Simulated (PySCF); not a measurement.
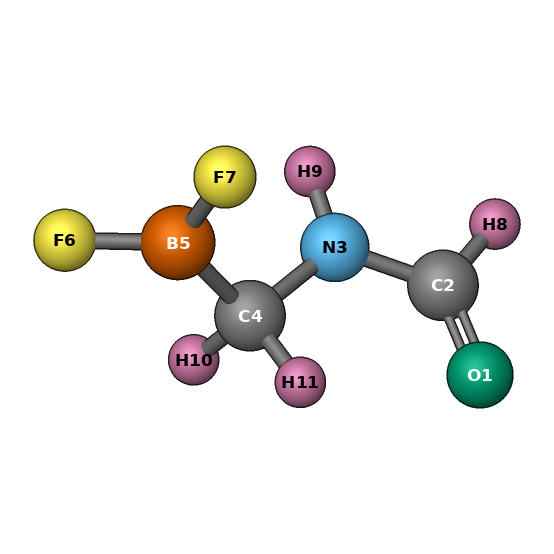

The questions are on isotropic NMR shieldings of the C atoms. Geometry: an image of a reaction path computed with GFN2-xTB, not a minimum. Level of theory: GIAO PBE0/pcSseg-1 NMR shielding, non-relativistic, gas phase (PySCF 2.14.0).

List the isotropic NMR shieldings of the C atoms.

```json
{"atom": "C2", "σ (ppm)": "26.8"}
{"atom": "C4", "σ (ppm)": "163.4"}
```

Time and hardware: the PBE0/pcSseg-1 NMR shielding run behind this (11 atoms in its input) took 11 s (wall time) on one thread of Arm Neoverse V1, with a peak memory of 0.68 GiB. The host was shared with other jobs.
